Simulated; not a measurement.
# Layer-resolved density of states of Cl/Cu(100)

The density of states of Cl/Cu(100), projected onto the atoms of each layer (PBE, 6 × 6 k-points in the plane). Symbols along the top name the layers, the dashed line is the Fermi level. The brightest or darkest 1 % of values share one colour.

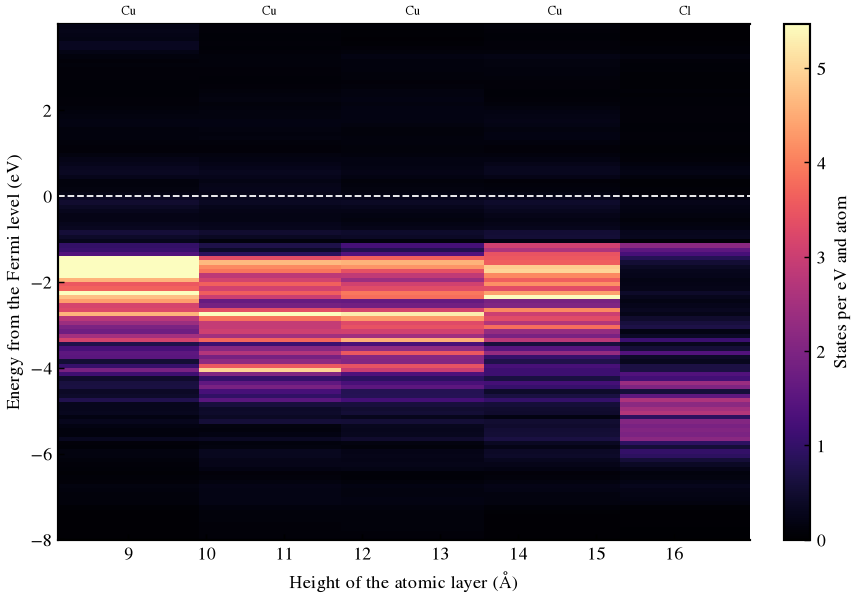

The filled Cl states in this window gather around −5.1 eV: 51 % of them lie within 0.75 eV of it. Within 1 eV of the Fermi level the Cu layer at 9.0 Å has the most states, 0.29 per eV and atom, and the Cl layer at 16.1 Å the fewest, 0.16. There is one Cl atom to 13.0 Å² of surface. Cl sits on the upper face alone, in hollows; whether it would rather sit elsewhere isn't told here. The lower face is bare.

Unless a measurement is named, the values are calculated.

Measured cost: 2.7 min on 4 threads of Arm Neoverse V1, shared host (relaxation of atoms and DOS, PBE, Cu8Cl, 18 atoms, k-mesh 6×6×1, cutoff 420 eV).
